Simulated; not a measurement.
# GeH4O3···HF: what the fields show

Input file:

```
crystal:
  periodic: [false, false, false]
  atoms:
    - { symbol: Ge, position_ang: [0.377316, 0.206343, -0.227836] }
    - { symbol: F, position_ang: [-0.722081, 0.282088, 2.4415] }
    - { symbol: O, position_ang: [1.380993, -0.020843, -1.63574] }
    - { symbol: H, position_ang: [1.579879, -0.918322, -1.85836] }
    - { symbol: O, position_ang: [-0.923342, 1.293613, -0.628374] }
    - { symbol: H, position_ang: [-1.345278, 1.173115, -1.465851] }
    - { symbol: O, position_ang: [-0.162022, -1.404552, 0.165513] }
    - { symbol: H, position_ang: [-0.666684, -1.483108, 0.961863] }
    - { symbol: H, position_ang: [1.137186, 0.891398, 0.922086] }
    - { symbol: H, position_ang: [-0.051168, 0.891568, 2.364099] }
basis:
  gaussian: { orbitals: def2-SVP }
hamiltonian:
  xc: hf
relax:
  f_tol: 0.03
  max_steps: 50
output:
  orbitals: {}
```

Run with:

```sh
dft run input.yaml --threads 2 --pin off --max-ram 3072MiB --backend cpu --events-out ev --progress --plain --runs-dir out
```

The fields are those of the run's last geometry, not of the input's.

These are results of RHF/def2-SVP, not measurements.

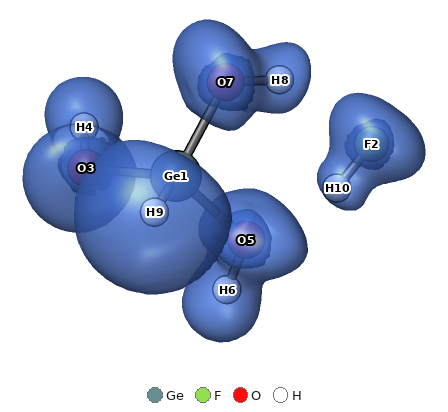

Figure 1. Isosurface of the ELF at 0.75 (blue), seen at a tilt. Core shells and regions of very low density are left out.

### Describe the localisation domains.

At this value the surface marks out one region around a hydrogen nucleus, one joined region spread over several atoms (F, H), in which their bonds and any lone pairs are merged and three joined regions spread over several atoms (H, O), in which their bonds and any lone pairs are merged.


O5···H10 (1.74 Å): the ELF dips to about 0.10 between them; a closed-shell contact with the geometry of a hydrogen bond. Ge–O (1.73 Å): the ELF peaks at about 0.85 in the valence shell of O, 0.6 Å from its nucleus, and is about 0.35 at the midpoint.

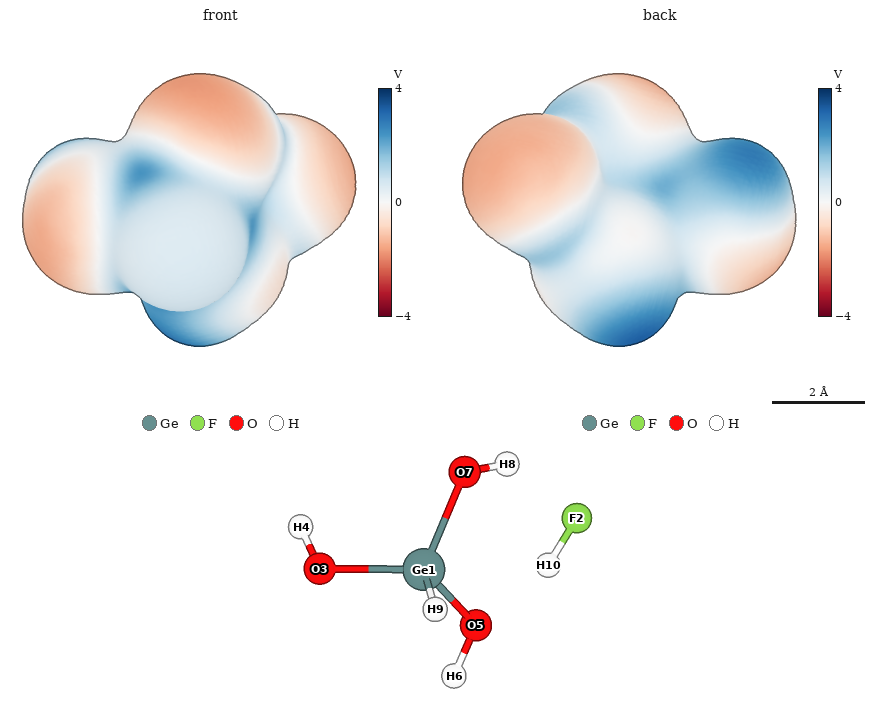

Figure 2. The electrostatic potential painted on the density surface at 0.002 e/bohr³, seen from the front and from behind; the colour scale runs from red (negative) to blue (positive). The bare structure is drawn below in the same view.

### Where is the surface potential most negative and most positive?

The most negative region (about −1.6 V) lies over O7, the most positive (about +3.1 V) over H6. O7 is a likely acceptor of a hydrogen bond.

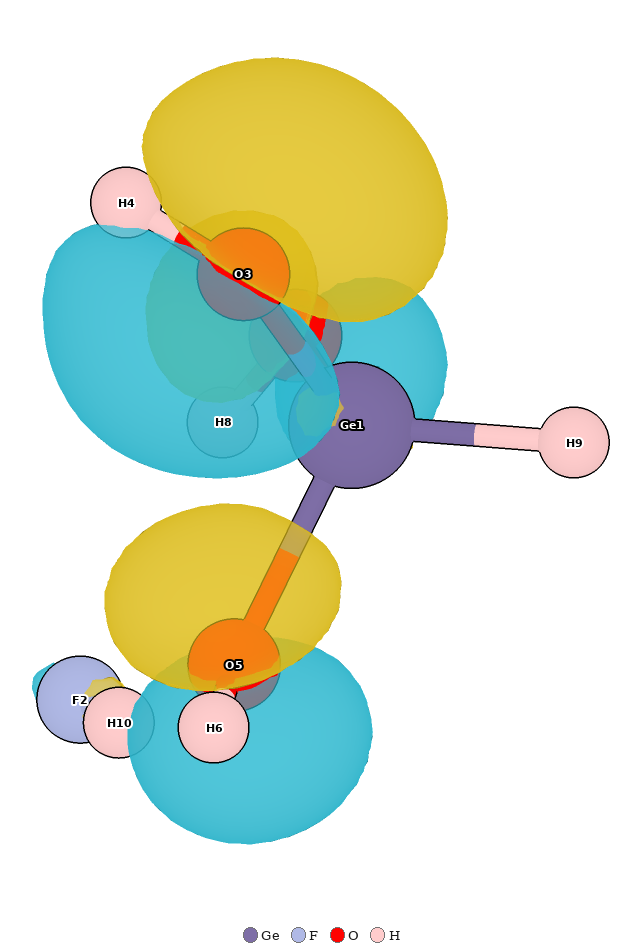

Figure 3. The HOMO−1 at ±0.1 Å⁻³ᐟ² (yellow and cyan are the two phases), seen at an oblique angle.

### Where does this orbital lie, and at what energy?

It lies mainly on O3 (about 60 %), O5 (about 20 %), O7 (about 10 %) and Ge1 (about 5 %). Its energy is −13.95 eV.

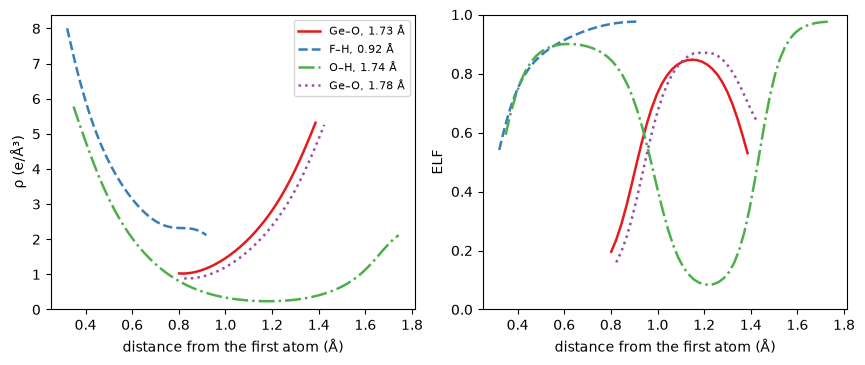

Figure 4. Total electron density and ELF along straight lines between neighbouring atoms. The curves leave out the atomic cores.

### What can be read from the curves?

Ge–O (1.73 Å): ρ at the midpoint is about 1.1 e/Å³; the ELF peaks at about 0.85 in the valence shell of O, 0.6 Å from its nucleus, and is about 0.35 at the midpoint.
F–H (0.92 Å): ρ is about 4.8 e/Å³ halfway; the ELF climbs to about 1 towards the hydrogen, as it does in any bond to H (an ordinary covalent bond to hydrogen).
O5···H10 (1.74 Å): the density falls to about 0.24 e/Å³ on the way; the ELF dips to about 0.10 between them; a closed-shell contact with the geometry of a hydrogen bond.
Ge–O (1.78 Å): ρ at the midpoint is about 0.92 e/Å³; the ELF peaks at about 0.85 in the valence shell of O, 0.6 Å from its nucleus, and is about 0.30 at the midpoint.

The run behind this (10 atoms in its input) took 70 s of wall time on 2 threads of Arm Neoverse V1, with a peak memory of 0.25 GiB. The host was shared with other jobs. The program was a development build.
